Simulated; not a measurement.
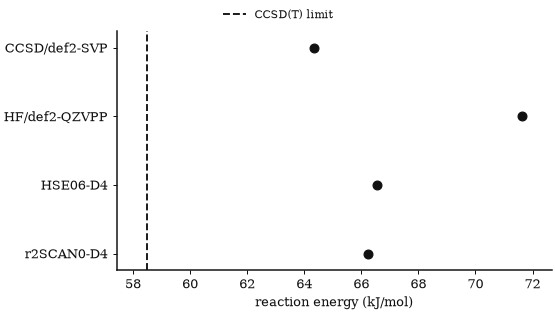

Electronic reaction energy of BN₂H₄Br (NB(N)Br) + SiHOBr (O[Si]Br) [singlet] → BNH₂Br₂ (NB(Br)Br) + SiNH₃O (N[Si]O) [singlet] (SMILES in brackets) at several levels (functionals in def2-TZVPP unless a basis is named), isolated molecules at PBE0-D4 triple-zeta geometries, minima by their frequencies, no zero-point or thermal terms. The line is frozen-core CCSD(T) at the basis limit (MP2 extrapolated from triple and quadruple zeta, plus CCSD(T) less MP2 in a smaller set). The distance of CCSD/def2-SVP to the limit includes basis error.

**Which level comes closest to the line (CCSD(T) limit), and which misses most?**

Closest CCSD/def2-SVP (64.3 kJ/mol), against 58.5 kJ/mol; farthest HF/def2-QZVPP (71.6 kJ/mol).

**Give the values.**

```csv
level,kJ/mol,less CCSD(T) limit
CCSD/def2-SVP,64.3,5.9
HF/def2-QZVPP,71.6,13.1
HSE06-D4,66.5,8.1
r2SCAN0-D4,66.2,7.8
CCSD(T) limit,58.5,0.0
```

Note: no scalar relativity up to krypton; outer-core shells are correlated without core-valence functions, which makes the correlated values less sure.
